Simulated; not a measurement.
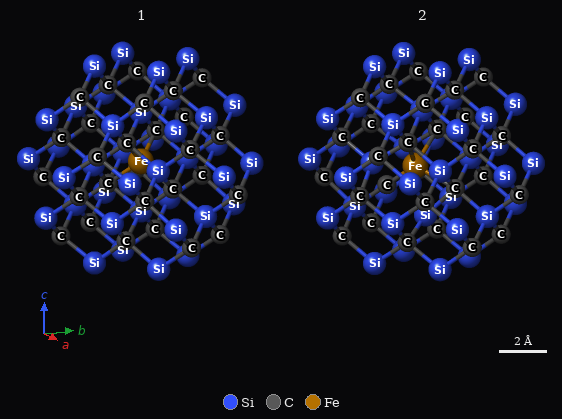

Two geometries of a defect cell of composition Si32C32Fe (cell charge +2), drawn at one scale. One is the start of a relaxation, the other its converged end. Style: ball-and-stick. Shown: the atoms within 5.0 Å of the atom that moves most (axes of the cell of the calculation (origin shifted)), slightly off an axis.

Method: DFT, PBEsol, PAW, plane waves. (plane-wave cutoff 420 eV; k-point mesh 1 × 1 × 1; mesh shifted by (0.25, 0.25, 0.25); no spin polarisation; atoms relaxed in a fixed cell; force threshold 0.03 eV/Å; at most 80 steps)

> Which geometry has the lower energy?

Structure 2 is the relaxed one. The atoms of the start lie slightly off their symmetric places, so part of the fall in energy undoes that. The largest move is that of the Fe atom, 0.38 Å along [−1 −1 −1]. By element the largest moves are Fe 0.38 Å, Si 0.25 Å, C 0.15 Å. The cell doesn't change. Among the contacts that change: Si–Si 3.092 → 3.512 Å, Fe–Si 2.152 → 2.502 Å, Fe–Si 2.173 → 2.502 Å, C–Si 1.895 → 2.187 Å. Among the angles between lasting bonds that change: C–Fe–C 108.9° → 96.5°, C–Fe–C 108.5° → 120.6°, C–Fe–C 109.9° → 120.6°. The energy falls by 3.016 eV per cell of the calculation in 11 geometry steps. The largest force component goes from 4.1 to 0.016 eV/Å.

Limits of the set-up: an element that often carries a moment was run without spin polarisation; the cell is charged, on a uniform background, and energies carry no finite-size correction.

The PBEsol relaxation behind this (65 atoms in its input) took 50 s on 7 threads of Arm Neoverse V2. Launch command: `dft run in.yaml --threads 7 --pin off --max-ram 13300MiB --runs-dir r --events-out ev --progress --plain`. The host was shared with other jobs. The program was a development build.
